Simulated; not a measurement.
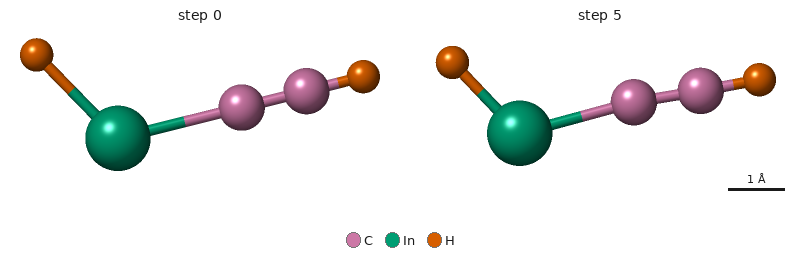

The structure of C$_{2}$H$_{2}$In (multiplicity 2) before (left) and after (right) a relaxation, at one scale.

Style: ball-and-stick. Shown face on.

The run prepares the start of a later molecular dynamics calculation, from a guessed geometry.

These are results of UKS PBE0-D4/def2-SVP, not measurements.

Input file:
```yaml
crystal:
  periodic: [false, false, false]
  atoms:
    - { symbol: C, position_ang: [-1.65512, -0.22129, -0.19711] }
    - { symbol: C, position_ang: [-0.50841, 0.15226, -0.208] }
    - { symbol: In, position_ang: [1.68179, 0.85132, -0.23034] }
    - { symbol: H, position_ang: [-2.6607, -0.54954, -0.1851] }
    - { symbol: H, position_ang: [3.14243, -0.23274, 0.82055] }
magnetization:
  spin_polarized: true
  initial_magnetization: 1
basis:
  gaussian: { orbitals: def2-SVP }
hamiltonian:
  xc: pbe0
  dispersion: d4
relax:
  f_tol: 0.02
  max_steps: 40
output:
  orbitals: {}
```

Command:
```bash
dft run input.yaml --threads 1 --pin off --max-ram 2048MiB --backend cpu --events-out ev --progress --plain --runs-dir out
```

> Summarise the run.

The energy falls by 10.9 kcal/mol in 5 geometry steps. Largest force component: 3 eV/Å at the start, 0.0064 eV/Å at the end. The atom that moves furthest after the best rigid fit is H5 (0.31 Å). Largest moves by element: H 0.31 Å, C 0.17 Å, In 0.10 Å. Some distances before and after: In3–H5 2.101 → 1.763 Å, C2–In3 2.299 → 2.133 Å, C1–H4 1.058 → 1.076 Å, C1–C2 1.206 → 1.223 Å. Bond angles that change, for instance: C1–C2–In3 179.7° → 174.4°.

Time and hardware: the PBE0-D4/def2-SVP relaxation behind this (5 atoms in its input) took 27 s of wall time on one thread of Arm Neoverse V1, with a peak memory of 0.16 GiB. The host was shared, so the time is rough. The program was a development build.
